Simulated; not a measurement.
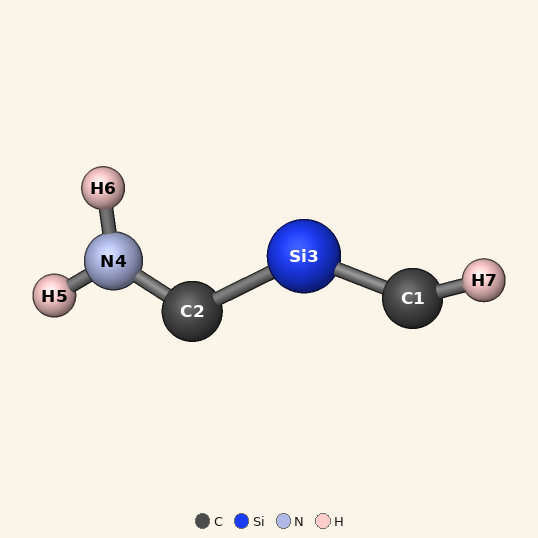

The atoms are numbered. The geometry was computed by an optimisation with PBE0-D4/def2-TZVP. No frequency run is at hand to confirm it as a minimum.

Give the bond lengths.

```tsv
bond	length (Å)
C1–Si3	1.640
C1–H7	1.079
C2–Si3	1.841
C2–N4	1.297
N4–H5	1.014
N4–H6	1.017
```

Run time: the PBE0-D4/def2-TZVP run behind this (7 atoms in its input) took 31 s of wall time on 2 threads of Arm Neoverse V2. The host was shared with other jobs. The program was a development build.
